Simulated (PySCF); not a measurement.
# C₇H₉N: runs on many settings, part 2 of 2

PySCF 2.14.0. Atoms count from 0. Earlier steps stand in the parts before.

## Step 6: Indirect couplings: revPBE/6-31G

Job settings and geometry (Å):

```
{"job": {"kind": "j", "xc": "revPBE", "basis": "6-31G"}, "charge": 0, "multiplicity": 1}
N      2.408226    -0.908018    -0.736230
C      1.111980    -1.529529    -0.476455
C      0.021031    -0.540695    -0.223742
C     -1.026316    -0.174878    -0.965080
C     -1.702021     0.912943    -0.204479
C     -0.657447     1.672617     0.590796
C     -0.030055     0.348929     0.979269
C     -1.476485     0.685288     1.277060
H      2.336026    -0.296822    -1.543771
H      2.676619    -0.330884     0.054756
H      1.232452    -2.182974     0.393987
H      0.860731    -2.148574    -1.341330
H     -1.362050    -0.557456    -1.908637
H     -2.595084     1.397901    -0.569435
H     -0.415247     2.703586     0.742978
H      0.703777     0.281796     1.769540
H     -2.093136     0.678799     2.150862
```

Level: revPBE/6-31G indirect spin-spin coupling, non-relativistic, gas phase.

Standard output:

```text
coarse grid: 14248 points
cycle   1  E = -326.6114272790  dE =  1.342e+00  |g| = 5.411e-01  |ddm| = 4.376e+00
cycle   2  E = -326.5369343049  dE =  7.449e-02  |g| = 7.763e-01  |ddm| = 1.979e+00
cycle   3  E = -326.6940200415  dE = -1.571e-01  |g| = 7.489e-02  |ddm| = 1.208e+00
cycle   4  E = -326.6951067129  dE = -1.087e-03  |g| = 3.511e-02  |ddm| = 1.279e-01
cycle   5  E = -326.6954094956  dE = -3.028e-04  |g| = 6.526e-03  |ddm| = 6.464e-02
cycle   6  E = -326.6954154877  dE = -5.992e-06  |g| = 4.741e-03  |ddm| = 1.385e-02
cycle   7  E = -326.6954216072  dE = -6.120e-06  |g| = 9.254e-04  |ddm| = 6.691e-03
final grid: 137800 points
cycle   8  E = -326.5973112366  dE = -3.266e-05  |g| = 1.295e-02  |ddm| = 5.411e-02
cycle   9  E = -326.5972712067  dE =  4.003e-05  |g| = 1.778e-02  |ddm| = 4.736e-02
cycle  10  E = -326.5973569246  dE = -8.572e-05  |g| = 1.567e-03  |ddm| = 2.866e-02
cycle  11  E = -326.5973575142  dE = -5.897e-07  |g| = 3.739e-04  |ddm| = 2.070e-03
cycle  12  E = -326.5973575386  dE = -2.438e-08  |g| = 2.366e-04  |ddm| = 7.670e-04
cycle  13  E = -326.5973575542  dE = -1.560e-08  |g| = 2.285e-05  |ddm| = 3.268e-04
cycle  14  E = -326.5973575543  dE = -1.044e-10  |g| = 9.478e-06  |ddm| = 3.989e-05
converged SCF energy = -326.5973575543

Indirect spin-spin couplings (Hz)
  i      j    bonds     total        FC       PSO       DSO        SD
  0 N    1 C    1     -4.260    -3.497    -0.121    -0.084    -0.558
  0 N    2 C    2      0.515     0.066     0.405    -0.014     0.059
  0 N    3 C    3     -0.381    -0.488    -0.040     0.016     0.130
  0 N    4 C    4      0.178     0.155    -0.002     0.020     0.005
  0 N    5 C    4     -0.635    -0.649    -0.007     0.007     0.015
  0 N    6 C    3     -0.138    -0.160     0.025    -0.008     0.006
  0 N    7 C    4     -0.195    -0.210    -0.040     0.023     0.032
  0 N    8 H    1    -60.925   -58.410    -2.061    -0.349    -0.104
  0 N    9 H    1    -60.560   -57.936    -2.151    -0.357    -0.115
  0 N   10 H    2     -2.437    -2.289    -0.223     0.064     0.011
  0 N   11 H    2     -2.251    -2.112    -0.209     0.068     0.002
  0 N   12 H    4      0.388     0.231     0.004     0.067     0.085
  1 C    2 C    1     49.469    50.199    -1.019     0.289         -
  1 C    3 C    2      0.586     0.760    -0.159    -0.015         -
  1 C    4 C    3      5.000     5.028     0.035    -0.063         -
  1 C    5 C    3     -0.217    -0.171     0.007    -0.052         -
  1 C    6 C    2      3.819     3.873    -0.084     0.030         -
  1 C    7 C    3      0.834     0.840     0.047    -0.053         -
  1 C    8 H    2     -0.776    -0.667     0.176    -0.285         -
  1 C    9 H    2     -0.769    -0.681     0.193    -0.281         -
  1 C   10 H    1    156.760   155.148     0.571     1.040         -
  1 C   11 H    1    156.697   155.097     0.567     1.033         -
  1 C   12 H    3      2.927     2.991    -0.014    -0.049         -
  1 C   13 H    4      0.471     0.657     0.147    -0.332         -
  1 C   14 H    4     -0.305    -0.157     0.119    -0.267         -
  1 C   15 H    3      0.804     0.766    -0.037     0.075         -
  1 C   16 H    4     -0.224    -0.091     0.125    -0.257         -
  2 C    3 C    1     93.566   100.543    -7.266     0.289         -
  2 C    4 C    2      3.936     4.018    -0.131     0.049         -
  2 C    5 C    2      1.374     1.345    -0.000     0.030         -
  2 C    6 C    1     62.837    63.961    -1.449     0.325         -
  2 C    7 C    2      1.828     1.813    -0.016     0.031         -
  2 C    8 H    3      1.002     0.932    -0.099     0.169         -
  2 C    9 H    3      1.470     1.495    -0.185     0.160         -
  2 C   10 H    2     -6.167    -6.169    -0.073     0.075         -
  2 C   11 H    2     -2.214    -2.040    -0.226     0.052         -
  2 C   12 H    2     -0.787     0.855    -1.261    -0.380         -
  2 C   13 H    3      5.315     5.807     0.006    -0.499         -
  2 C   14 H    3     -0.851    -0.612     0.127    -0.366         -
  2 C   15 H    2      0.936     1.213    -0.191    -0.086         -
  2 C   16 H    3     -0.758    -0.518     0.123    -0.364         -
  3 C    4 C    1     65.676    66.715    -1.319     0.280         -
  3 C    5 C    2      1.003     0.977     0.013     0.012         -
  3 C    6 C    2      6.109     6.126    -0.055     0.039         -
  3 C    7 C    2      1.194     1.166     0.016     0.011         -
  3 C    8 H    4     -0.417    -0.423    -0.059     0.065         -
  3 C    9 H    4     -0.591    -0.490     0.133    -0.233         -
  3 C   10 H    3      6.709     6.900     0.146    -0.337         -
  3 C   11 H    3      2.694     2.870    -0.275     0.099         -
  3 C   12 H    1    163.307   161.934     0.305     1.069         -
  3 C   13 H    2      0.375     0.717    -0.134    -0.208         -
  3 C   14 H    3     -0.696    -0.451     0.170    -0.415         -
  3 C   15 H    3      5.170     5.636     0.073    -0.540         -
  3 C   16 H    3     -0.782    -0.538     0.174    -0.418         -
  4 C    5 C    1     27.643    28.010    -0.631     0.264         -
  4 C    6 C    2     -0.003    -0.043    -0.027     0.066         -
  4 C    7 C    1     27.713    28.093    -0.643     0.263         -
  4 C   10 H    4     -0.864    -0.710     0.126    -0.279         -
  4 C   11 H    4     -0.536    -0.423     0.124    -0.236         -
  4 C   12 H    2      8.918     9.199    -0.060    -0.221         -
  4 C   13 H    1    157.476   155.718     0.617     1.141         -
  4 C   14 H    2     -0.176     0.103     0.121    -0.400         -
  4 C   15 H    3     12.323    12.673     0.240    -0.591         -
  4 C   16 H    2     -0.274     0.011     0.119    -0.404         -
  5 C    6 C    1     27.765    28.130    -0.637     0.272         -
  5 C    7 C    1    -12.246   -11.264    -1.234     0.252         -
  5 C   10 H    4      0.239     0.371     0.134    -0.267         -
  5 C   11 H    4      0.262     0.430     0.134    -0.302         -
  5 C   12 H    3      1.212     1.408     0.244    -0.440         -
  5 C   13 H    2     -2.160    -2.022     0.100    -0.238         -
  5 C   14 H    1    182.461   181.228     0.122     1.110         -
  5 C   15 H    2     -2.033    -1.910     0.086    -0.210         -
  5 C   16 H    2     -3.425    -3.045     0.120    -0.501         -
  6 C    7 C    1     27.565    27.946    -0.651     0.271         -
  6 C    9 H    4      0.219    -0.015    -0.150     0.385         -
  6 C   10 H    3      2.281     2.186    -0.044     0.139         -
  6 C   11 H    3      7.128     7.319     0.148    -0.338         -
  6 C   12 H    3      8.072     8.447     0.138    -0.513         -
  6 C   13 H    3     11.524    11.877     0.242    -0.595         -
  6 C   14 H    2     -0.077     0.196     0.106    -0.379         -
  6 C   15 H    1    155.073   153.232     0.609     1.232         -
  6 C   16 H    2     -0.293    -0.016     0.105    -0.382         -
  7 C    8 H    5     -0.183    -0.059     0.111    -0.235         -
  7 C   10 H    4      0.563     0.616     0.057    -0.111         -
  7 C   11 H    4     -0.193    -0.050     0.130    -0.274         -
  7 C   12 H    3      1.045     1.242     0.243    -0.440         -
  7 C   13 H    2     -2.342    -2.204     0.100    -0.239         -
  7 C   14 H    2     -3.362    -2.987     0.124    -0.500         -
  7 C   15 H    2     -2.305    -2.188     0.091    -0.208         -
  7 C   16 H    1    183.191   181.985     0.100     1.105         -
  8 H    9 H    2    -10.277    -8.338     1.858    -3.796         -
  8 H   10 H    3     13.634    15.949     1.198    -3.512         -
  8 H   11 H    3      1.975     2.385     0.112    -0.522         -
  8 H   12 H    5      0.271     0.247    -0.117     0.141         -
  8 H   13 H    6     -0.415    -0.030     0.261    -0.646         -
  8 H   15 H    5     -0.439     0.033     0.146    -0.618         -
  8 H   16 H    6     -0.611     0.002     0.455    -1.068         -
  9 H   10 H    3      1.831     2.174     0.131    -0.474         -
  9 H   11 H    3     13.490    15.819     1.170    -3.499         -
  9 H   12 H    5     -0.619     0.192     0.426    -1.236         -
  9 H   13 H    6     -0.611    -0.015     0.398    -0.993         -
  9 H   15 H    5      1.248    -0.013    -0.861     2.122         -
  9 H   16 H    6     -0.385     0.001     0.314    -0.700         -
 10 H   11 H    2    -19.013   -17.960     0.861    -1.914         -
 10 H   12 H    4     -2.528    -1.740     0.478    -1.266         -
 10 H   13 H    5     -0.508     0.264     0.540    -1.311         -
 10 H   14 H    5     -0.682    -0.037     0.492    -1.137         -
 10 H   15 H    4      0.411    -0.073    -0.408     0.891         -
 10 H   16 H    5     -0.191     0.148     0.225    -0.565         -
 11 H   12 H    4      0.275    -0.203    -0.499     0.977         -
 11 H   13 H    5     -0.633    -0.047     0.436    -1.021         -
 11 H   14 H    5     -0.718     0.003     0.516    -1.236         -
 11 H   15 H    4     -1.273    -0.373     0.610    -1.510         -
 11 H   16 H    5     -0.665    -0.021     0.470    -1.113         -
 12 H   13 H    3      1.783     2.114     0.186    -0.517         -
 12 H   14 H    4     -1.281    -0.249     0.681    -1.713         -
 12 H   15 H    4      0.407     1.800     0.774    -2.167         -
 12 H   16 H    4     -1.269    -0.237     0.683    -1.714         -
 13 H   14 H    3      1.177     1.874     0.372    -1.069         -
 13 H   15 H    4      4.413     5.798     1.006    -2.392         -
 13 H   16 H    3      1.228     1.930     0.374    -1.076         -
 14 H   15 H    3      1.179     1.830     0.330    -0.981         -
 14 H   16 H    3      7.755     8.815     0.549    -1.609         -
 15 H   16 H    3      1.300     1.945     0.330    -0.974         -
```

Wall time 18 s (1 thread of Arm Neoverse V1, shared host); peak memory 0.49 GiB.

This basis has no tight s functions, so the Fermi-contact terms are rough.

Beyond four bonds or across contacts, the largest of 1 Hz or more: H9–H15 1.2 Hz.

A choice of the couplings up to four bonds, sorted by the number of bonds, with means over like pairs; isotopes 13C, 1H, 15N:

```csv
pair,bonds,J (Hz),Fermi contact (Hz),dihedral (°)
C5–H14,1,182.8,181.6,–
C3–H12,1,163.3,161.9,–
C4–H13,1,157.5,155.7,–
C1–H10,1,156.7,155.1,–
C6–H15,1,155.1,153.2,–
C2–C3,1,93.6,100.5,–
C3–C4,1,65.7,66.7,–
C2–C6,1,62.8,64.0,–
N0–H8,1,-60.7,-58.2,–
H10–H11,2,-19.0,-18.0,–
H8–H9,2,-10.3,-8.3,–
C4–H12,2,8.9,9.2,–
C3–C6,2,6.1,6.1,–
C2–H10,2,-4.2,-4.1,–
C2–C4,2,3.9,4.0,–
C1–C6,2,3.8,3.9,–
C5–H16,2,-3.4,-3.0,–
N0–H10,2,-2.3,-2.2,–
C4–H15,3,12.3,12.7,–
C6–H13,3,11.5,11.9,–
C6–H12,3,8.1,8.4,-180
H14–H16,3,7.8,8.8,0
H8–H10,3,7.7,9.1,–
C2–H13,3,5.3,5.8,-180
C3–H15,3,5.2,5.6,180
C1–C4,3,5.0,5.0,-177
C6–H10,3,4.7,4.8,–
H13–H15,4,4.4,5.8,–
H12–H14,4,-1.3,-0.2,–
H10–H12,4,-1.1,-1.0,–
```

Means hide unlike values in this fixed geometry: H8–H10 from 1.8 to 13.6 Hz; C6–H10 from 2.3 to 7.1 Hz. They hold only if the pairs exchange fast.

The spin-dipole term was solved for some atoms only; pairs without it lack that part.

Quadrupole couplings from the field gradients of the same density:

```csv
atom,isotope,eQq/h (MHz),η
N0,14N,-5.094,0.13
```

Joined with the shifts from before (PBE0/pcSseg-1, scaled to CDCl3 for protons on carbon, raw for the others), the couplings predict the line list below for 400 MHz.

¹H NMR δ 5.52 (sext, J = 1.3 Hz, 1H), 3.81 (q, J = 1.2 Hz, 2H), 3.40 (d, J = 1.1 Hz, 2H), 1.63 (dq, J = 4.4, 1.4 Hz, 1H), 1.58 (dt, J = 4.4, 1.2 Hz, 1H), 0.55 (br s, 2H). The letters are first-order; like nuclei with unlike couplings give more lines.

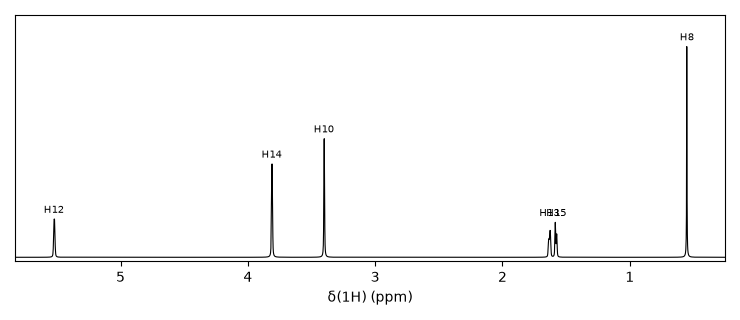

Simulated proton spectrum at 400 MHz, by exact diagonalisation of each spin system; lines 1.2 Hz wide, exchangeable protons uncoupled.

## Step 7: Comparing the runs: NMR shifts

Isotropic shieldings (ppm) of some atoms, chosen among heavy atoms and hydrogens apart, means over like atoms, with basis size and wall time:

```csv
run,C2,C3,C1,C4,H14,H8,N0,functions,time
PBE0/pcSseg-1,24.5,54.7,140.8,148.4,27.78,31.17,220.0,181,24 s
PBE0/3-21G in methanol,72.5,93.3,169.4,174.4,29.16,32.87,247.0,90,10 s
OLYP/pcSseg-1,29.4,59.6,134.8,144.3,27.85,31.22,212.1,181,36 s
```

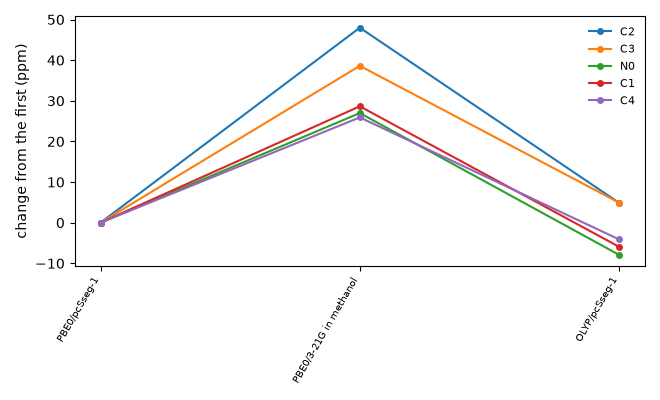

How five of the tabulated atoms move from run to run.

## Step 8: Results

The summary covers parts 1 to 2.

```
                                                               quantity                                            value
¹³C shifts against TMS (PBE0/pcSseg-1, means over atoms taken as alike)         162.5, 132.2, 51.6, 46.2, 39.5, 38.5 ppm
 ¹H shifts against TMS (PBE0/pcSseg-1, means over atoms taken as alike)           5.75, 3.93, 3.50, 1.62, 1.56, 0.55 ppm
                                 ¹⁵N shifts against NH3 (PBE0/pcSseg-1)                                         47.7 ppm
                                        lowest singlet (PBE0/def2-SVPD)                      5.46 eV (227 nm), f = 0.131
                                                         lowest triplet                                          3.54 eV
                           largest coupling of the table (revPBE/6-31G)  ¹J(C,H) C5–H14, 182.8 Hz (mean over like pairs)
                                           range of the shielding of C2                                 24.5 to 72.5 ppm
```

**Reading.** Single values in the summary come from the first sound run of each kind (PBE0/pcSseg-1; PBE0/def2-SVPD; revPBE/6-31G), which need not be the best level. The most deshielded hydrogen is H12 (hydrogen on an alkene CH), at 5.75 ppm: olefinic region. At PBE0/pcSseg-1: The largest span, 224 ppm, is at C2, where the paramagnetic term is -232 ppm. The first singlet state (HOMO→LUMO 0.96) lies at 5.46 eV and is bright. The lowest triplet lies 1.92 eV below the lowest singlet (triplets in Tamm-Dancoff, singlets in full TDDFT). In the run at revPBE/6-31G, the largest coupling of the table is C5–H14 (mean over like pairs), 182.8 Hz, of which the Fermi-contact term gives 181.6 Hz. Couplings across rotatable bonds belong to this one conformer; where others are populated, the observed values are averages. In ppm, C2 moves most: its shielding spreads over 48.0 ppm, from 24.5 (PBE0/pcSseg-1) to 72.5 (PBE0/3-21G in methanol). Couplings from bases without tight functions are rough.
